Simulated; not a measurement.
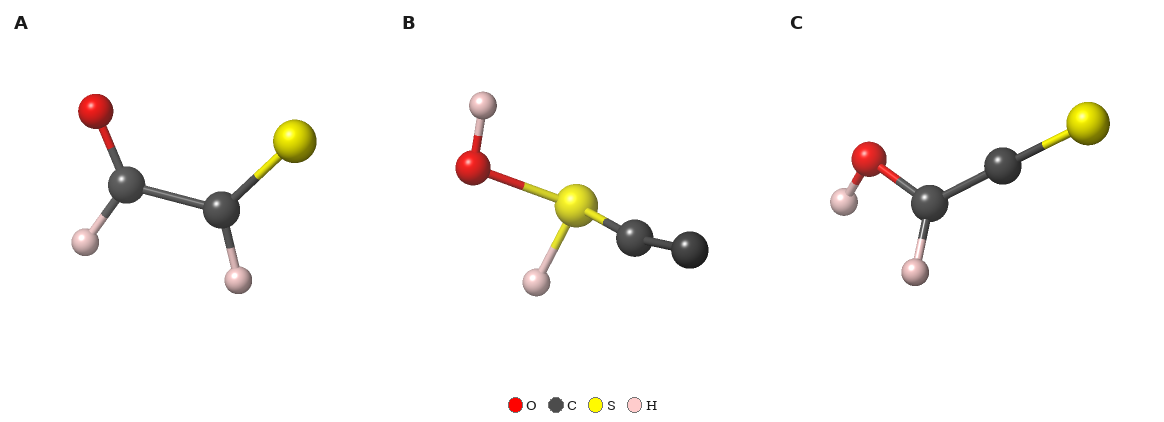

3 stationary structures of one formula. Geometries: PBE-D4/def2-SVP. Electronic energies: PBE-D4/def2-SVP, without zero-point energy. No frequency run is at hand to confirm each as a minimum.

Which structure is the most stable?

Answer. A is lowest; C lies 11.9 kcal/mol above it (C1), B lies 105.9 kcal/mol above it (C1).

Timing: 3 timed runs behind this (inputs of 6 atoms) took 11 to 13 s of wall time each, on 2 threads of Arm Neoverse V2. The hosts were shared, and the program was a development build.
